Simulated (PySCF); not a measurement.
## Electronic structure of CH3F···CH5N (SMILES CF.CN) in real space

Input

```
{"job": {"kind": "inter", "xc": "wB97M-D3(BJ)", "basis": "def2-TZVPD", "pairs": false}, "charge": 0, "multiplicity": 1, "parts": [{"atoms": "0-4", "charge": 0, "multiplicity": 1}, {"atoms": "5-11", "charge": 0, "multiplicity": 1}]}
C      0.228836     0.002782    -0.133688
F      0.654811     1.047194    -0.935881
H      0.704899    -0.927394    -0.477500
H      0.517426     0.220150     0.904917
H     -0.865597    -0.071058    -0.207885
C      2.666676    -1.367670    -2.591567
N      2.295310    -2.389771    -1.628690
H      2.903419    -0.433500    -2.064274
H      3.527141    -1.624396    -3.236482
H      1.809517    -1.150429    -3.243509
H      2.019440    -3.252369    -2.086553
H      3.066556    -2.616220    -1.009159
```

Command:

```sh
OMP_NUM_THREADS=1 python cluster_run.py task.json out
```

Geometry: PBE0-D3(BJ)/def2-SVPD.

These are results of wB97M-D3(BJ)/def2-TZVPD, SCF density, gas phase in PySCF, not measurements.

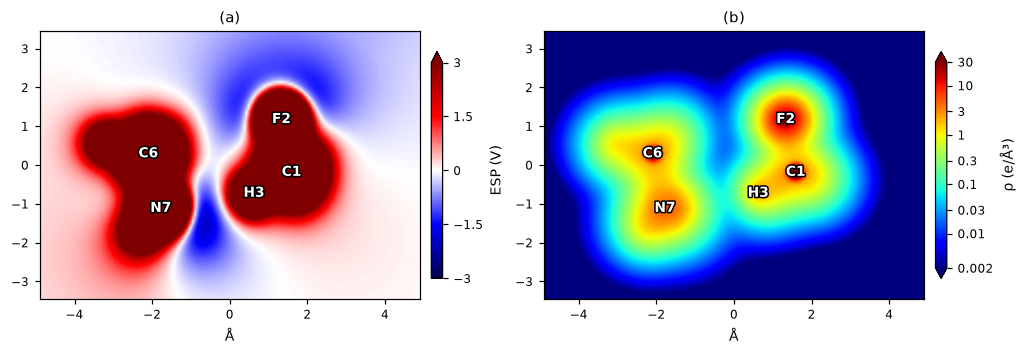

Figure 1. (a) molecular electrostatic potential; (b) total electron density on the plane of atoms F2, C1 and H3.

What do the fields say about this system?

Answer. Atoms in the plane: C, F, H and N. N7···H3 (2.45 Å): the density falls to about 0.08 e/Å³ on the way. C–F (1.38 Å): ρ at the midpoint is about 2 e/Å³, with its minimum of 1.6 e/Å³ about 0.5 Å from C. C–N (1.45 Å): ρ at the midpoint is about 1.9 e/Å³. C–H (1.10 Å): ρ at the midpoint is about 2.1 e/Å³. Outside the dense part of the complex the potential is most negative (−2.0 V) near N7.

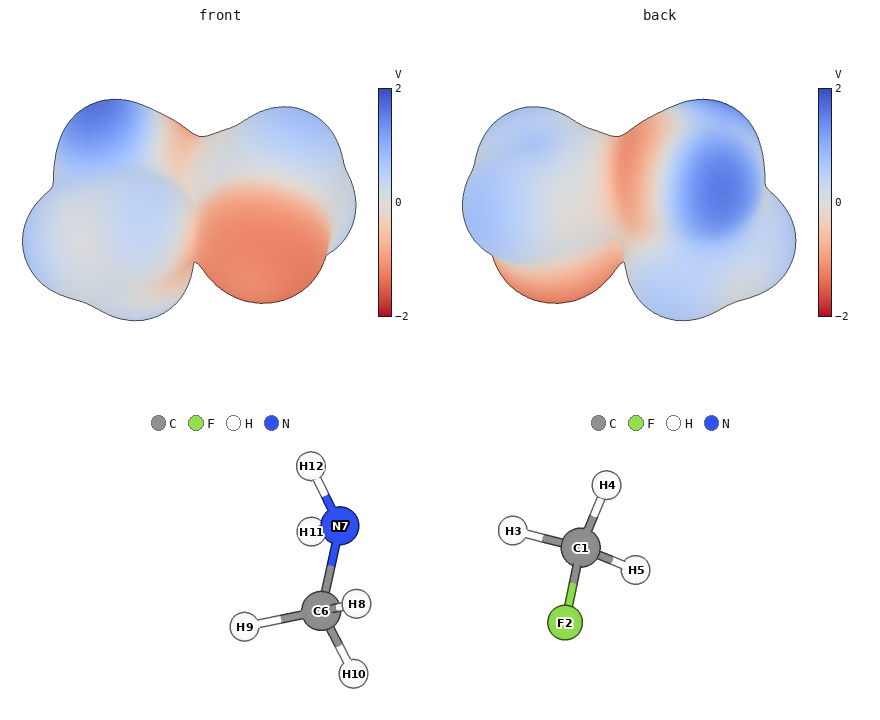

Figure 2. The electrostatic potential painted on the density surface at 0.002 e/bohr³, seen from the front and from behind; the colour scale runs from red (negative) to blue (positive). The bare structure is drawn below in the same view.

Where is the surface potential most negative and most positive?

Answer. The most negative region (about −1.2 V, or −28 kcal/mol for a unit charge) lies over F2, the most positive (about +1.6 V, or +37 kcal/mol for a unit charge) over H11 and H12.

The PySCF run behind this (12 atoms in its input) needed 72 s of wall time on one thread of Intel Xeon Platinum 8259CL, with a peak memory of 0.81 GiB. The host was shared, so the time is rough.
